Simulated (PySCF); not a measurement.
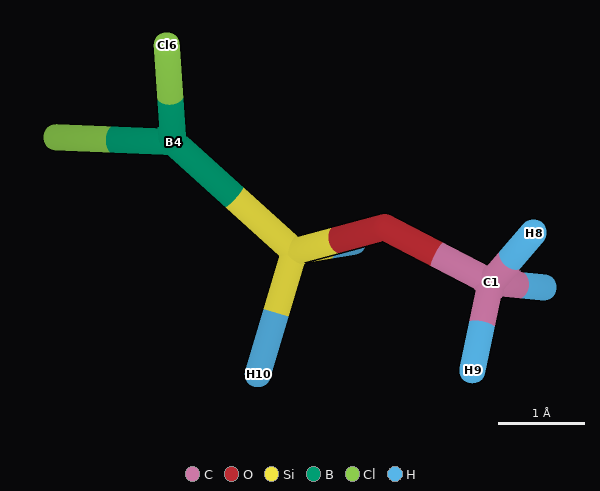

Figure 1. The structure as given in the input (stick view, seen at a tilt; atoms are numbered from 1 in the order of the input). Bond lengths as drawn: B–Cl 1.72 to 1.75 Å, B–Si 1.93 Å, C–H 1.07 to 1.12 Å, C–O 1.42 Å, H–Si 1.48 to 1.49 Å and O–Si 1.63 Å.

## Geometry relaxation of CH5BCl2OSi

CH5BCl2OSi, SMILES CO[SiH2]B(Cl)Cl, computed with PBE0-D3(BJ)/def2-SVP geometry optimisation, gas phase (PySCF 2.14.0).

It belongs to a series of runs on one base structure; here: H on Si replaced by BCl2.

## Input file
```
{"job": {"xc": "PBE0", "basis": "def2-SVP", "d3": "d3bj", "grid": 1, "shake": 0.01, "kind": "geom"}, "charge": 0, "multiplicity": 1}
C      1.958760     0.347100    -0.365740
O      0.539070     0.284720    -0.433170
Si    -0.504370    -0.374720     0.625080
B     -2.228570    -0.052450    -0.180720
Cl    -3.667840    -0.628350     0.635630
Cl    -2.523250     0.769140    -1.660660
H      2.386420    -0.601960    -0.140650
H      2.314980     0.721530    -1.344570
H      2.240120     1.087400     0.421570
H     -0.318920     0.216010     1.984300
H     -0.158290    -1.794250     0.862430
```

The first line tells a small driver script what to run in PySCF; the rest is the geometry in Å.

Machine: 1 CPU thread, shared host.

Launch command:
```bash
OMP_NUM_THREADS=1 python <driver script> task.json out
```

## What the program printed
```
step   0  E = -1350.10420085  max force = 0.035770
step   1  E = -1350.11231987  max force = 0.006485
step   2  E = -1350.11252774  max force = 0.001859
step   3  E = -1350.11256175  max force = 0.000594
step   4  E = -1350.11257206  max force = 0.000795
step   5  E = -1350.11257677  max force = 0.000958
step   6  E = -1350.11257607  max force = 0.000580
step   7  E = -1350.11257604  max force = 0.000302
optimisation converged
```

## Trajectory as extended XYZ (Å, eV, eV/Å), 8 frames, from step=0 to step=7
```
11
Properties=species:S:1:pos:R:3:forces:R:3 step=0 energy=-36738.20658
C     1.9588    0.3471   -0.3657   -1.5219   1.8394  -0.0903
O     0.5391    0.2847   -0.4332    1.5322   0.4550  -0.9768
Si   -0.5044   -0.3747    0.6251    1.0041  -0.3058   1.0575
B    -2.2286   -0.0524   -0.1807   -1.6123  -0.1272  -0.0054
Cl   -3.6678   -0.6283    0.6356   -0.1404  -0.2115   0.3385
Cl   -2.5232    0.7691   -1.6607    0.2690   0.3764  -0.6057
H     2.3864   -0.6020   -0.1406    0.6356  -1.2288   0.2310
H     2.3150    0.7215   -1.3446    0.0816  -0.1783   0.2573
H     2.2401    1.0874    0.4216    0.1649  -0.3358  -0.2974
H    -0.3189    0.2160    1.9843   -0.2468   0.2291   0.1624
H    -0.1583   -1.7942    0.8624   -0.1661  -0.5124  -0.0712
11
Properties=species:S:1:pos:R:3:forces:R:3 step=1 energy=-36738.42751
C     2.0003    0.3573   -0.3160    0.2300  -0.3335   0.0759
O     0.6164    0.3285   -0.4896   -0.1815  -0.0431   0.0374
Si   -0.4809   -0.3419    0.5715   -0.2208   0.0914  -0.1403
B    -2.3420   -0.0666   -0.1978    0.3141   0.0695  -0.0921
Cl   -3.7172   -0.6872    0.6827   -0.0748  -0.0317   0.0244
Cl   -2.6000    0.7808   -1.7053   -0.0092  -0.0719   0.1375
H     2.4225   -0.6496   -0.0871   -0.1235   0.2388  -0.0712
H     2.4703    0.7101   -1.2464   -0.0053   0.0272  -0.0086
H     2.3027    1.0366    0.5002   -0.0020   0.0521   0.0336
H    -0.4102    0.3075    1.9218    0.0368   0.0092   0.0098
H    -0.2220   -1.8053    0.7711    0.0361  -0.0080  -0.0064
11
Properties=species:S:1:pos:R:3:forces:R:3 step=2 energy=-36738.43316
C     1.9961    0.3530   -0.3154    0.0803  -0.0725   0.0348
O     0.6096    0.3353   -0.4904   -0.0518   0.0042  -0.0184
Si   -0.4846   -0.3332    0.5708   -0.0528   0.0230  -0.0187
B    -2.3333   -0.0693   -0.1961    0.0956   0.0309  -0.0506
Cl   -3.7102   -0.7024    0.6784   -0.0314  -0.0233   0.0165
Cl   -2.5983    0.7763   -1.6980   -0.0075  -0.0173   0.0440
H     2.4072   -0.6536   -0.1015   -0.0330   0.0421  -0.0169
H     2.4673    0.7167   -1.2414   -0.0087   0.0173   0.0049
H     2.3004    1.0235    0.5098   -0.0084   0.0041  -0.0055
H    -0.4037    0.3189    1.9203    0.0101  -0.0022   0.0024
H    -0.2105   -1.7948    0.7687    0.0075  -0.0064   0.0074
11
Properties=species:S:1:pos:R:3:forces:R:3 step=3 energy=-36738.43409
C     1.9945    0.3507   -0.3155    0.0004   0.0182   0.0053
O     0.6067    0.3459   -0.4915   -0.0004   0.0168  -0.0305
Si   -0.4854   -0.3234    0.5703    0.0162  -0.0080   0.0246
B    -2.3293   -0.0724   -0.1974   -0.0071  -0.0002  -0.0103
Cl   -3.6998   -0.7254    0.6769   -0.0043  -0.0079  -0.0037
Cl   -2.6058    0.7736   -1.6943   -0.0079   0.0056   0.0056
H     2.3949   -0.6610   -0.1198    0.0092  -0.0232   0.0001
H     2.4673    0.7292   -1.2347   -0.0020   0.0065   0.0035
H     2.3014    1.0061    0.5207    0.0004  -0.0051   0.0008
H    -0.4027    0.3304    1.9192   -0.0018  -0.0020  -0.0020
H    -0.2019   -1.7833    0.7713   -0.0028  -0.0007   0.0066
11
Properties=species:S:1:pos:R:3:forces:R:3 step=4 energy=-36738.43437
C     1.9943    0.3502   -0.3160   -0.0293   0.0377  -0.0055
O     0.6055    0.3570   -0.4916    0.0220   0.0124  -0.0204
Si   -0.4847   -0.3145    0.5710    0.0286  -0.0168   0.0305
B    -2.3286   -0.0774   -0.1984   -0.0409  -0.0155   0.0122
Cl   -3.6938   -0.7501    0.6713    0.0130  -0.0013  -0.0094
Cl   -2.6151    0.7720   -1.6904   -0.0028   0.0175  -0.0138
H     2.3874   -0.6676   -0.1402    0.0162  -0.0299   0.0027
H     2.4682    0.7440   -1.2281    0.0003   0.0016   0.0020
H     2.3053    0.9881    0.5320    0.0018  -0.0079   0.0036
H    -0.4048    0.3412    1.9191   -0.0052   0.0010  -0.0042
H    -0.1937   -1.7727    0.7763   -0.0037   0.0013   0.0025
11
Properties=species:S:1:pos:R:3:forces:R:3 step=5 energy=-36738.43450
C     1.9934    0.3511   -0.3168   -0.0440   0.0343  -0.0142
O     0.6037    0.3775   -0.4896    0.0326  -0.0040   0.0048
Si   -0.4832   -0.3000    0.5739    0.0211  -0.0144   0.0122
B    -2.3281   -0.0885   -0.2016   -0.0493  -0.0262   0.0314
Cl   -3.6816   -0.7999    0.6567    0.0209   0.0068  -0.0145
Cl   -2.6303    0.7719   -1.6836    0.0047   0.0208  -0.0201
H     2.3758   -0.6771   -0.1799    0.0141  -0.0161   0.0021
H     2.4690    0.7741   -1.2147    0.0038  -0.0014   0.0006
H     2.3123    0.9540    0.5535    0.0037  -0.0063   0.0058
H    -0.4129    0.3613    1.9197   -0.0062   0.0044  -0.0047
H    -0.1781   -1.7542    0.7875   -0.0013   0.0021  -0.0033
11
Properties=species:S:1:pos:R:3:forces:R:3 step=6 energy=-36738.43448
C     1.9927    0.3534   -0.3166   -0.0260   0.0149  -0.0111
O     0.6031    0.3847   -0.4868    0.0190  -0.0132   0.0147
Si   -0.4826   -0.2966    0.5764    0.0061  -0.0062  -0.0037
B    -2.3282   -0.0957   -0.2036   -0.0298  -0.0161   0.0216
Cl   -3.6793   -0.8232    0.6438    0.0160   0.0037  -0.0080
Cl   -2.6321    0.7747   -1.6800    0.0076   0.0147  -0.0127
H     2.3741   -0.6780   -0.1977    0.0047  -0.0006   0.0001
H     2.4678    0.7904   -1.2080    0.0025   0.0005   0.0006
H     2.3148    0.9404    0.5634    0.0020  -0.0022   0.0050
H    -0.4197    0.3687    1.9205   -0.0034   0.0033  -0.0026
H    -0.1708   -1.7486    0.7938    0.0013   0.0011  -0.0039
11
Properties=species:S:1:pos:R:3:forces:R:3 step=7 energy=-36738.43448
C     1.9920    0.3572   -0.3153    0.0025  -0.0049  -0.0027
O     0.6027    0.3847   -0.4833   -0.0023  -0.0155   0.0135
Si   -0.4829   -0.2995    0.5783   -0.0069   0.0047  -0.0155
B    -2.3282   -0.1009   -0.2061    0.0023   0.0010   0.0009
Cl   -3.6804   -0.8348    0.6315    0.0019  -0.0023  -0.0015
Cl   -2.6263    0.7796   -1.6788    0.0046   0.0018   0.0040
H     2.3779   -0.6740   -0.2038   -0.0043   0.0108  -0.0017
H     2.4650    0.8012   -1.2044    0.0003   0.0036   0.0014
H     2.3141    0.9385    0.5685   -0.0007   0.0017   0.0026
H    -0.4264    0.3687    1.9211    0.0005  -0.0004   0.0008
H    -0.1675   -1.7503    0.7971    0.0022  -0.0005  -0.0018
```

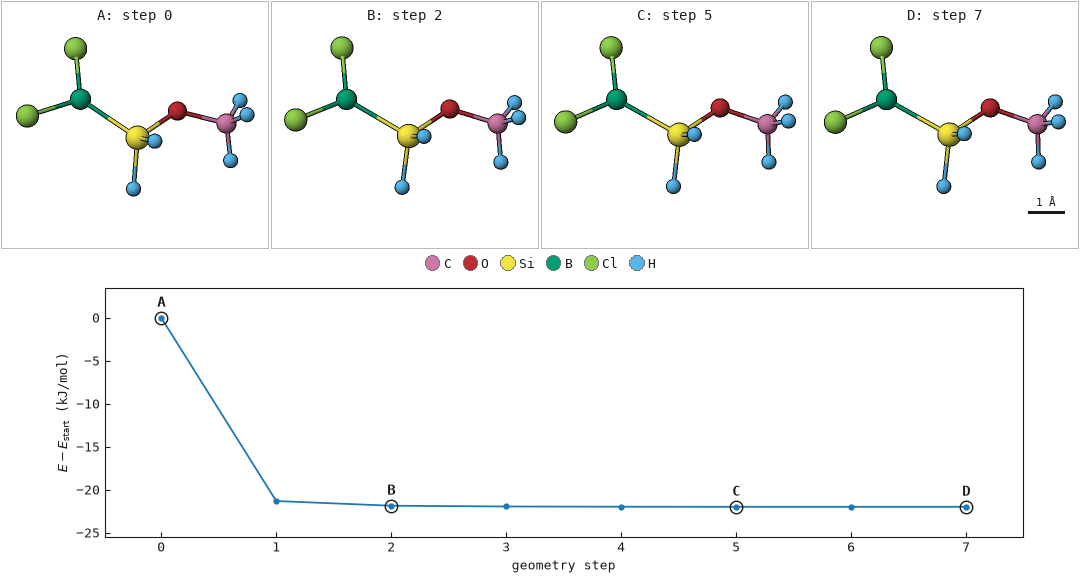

Figure 2. Frames of the relaxation (ball-and-stick view, seen at a tilt) above the curves, on which the letters mark them (steps are counted from 0).

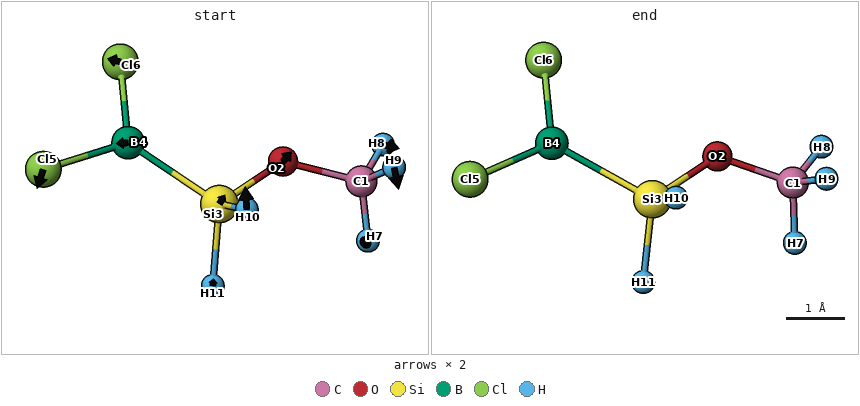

Figure 3. Before (left) and after (right) the relaxation, at one scale (ball-and-stick view, seen at a tilt). The black arrows give the displacements, magnified 2 times. The energy falls by 22.0 kJ/mol in 7 geometry steps. Largest force component: 1.8 eV/Å at the start, 0.015 eV/Å at the end. The atom that moves furthest after the best rigid fit is H10 (0.21 Å). Largest moves by element: H 0.21 Å, Cl 0.18 Å, O 0.12 Å, B 0.11 Å, Si 0.10 Å, C 0.03 Å. Among the contacts that change: Si3–B4 1.930 → 2.015 Å, C1–H7 1.065 → 1.107 Å, O2–Si3 1.626 → 1.666 Å, B4–Cl6 1.718 → 1.742 Å. Among the angles that change: B4–Si3–H11 115.8° → 110.2°, B4–Si3–H10 115.1° → 109.8°, H10–Si3–H11 101.8° → 107.0°. (Atoms are counted from 1 in the order of the input.)

## Results in brief

- outcome: converged
- total energy: −1350.112576 hartree
- dipole moment: 1.32 D
- point group: C1
- wall time: 79 s
- peak memory: 0.52 GiB

Hardware used: one thread of Arm Neoverse N1. The machine was shared with other jobs.
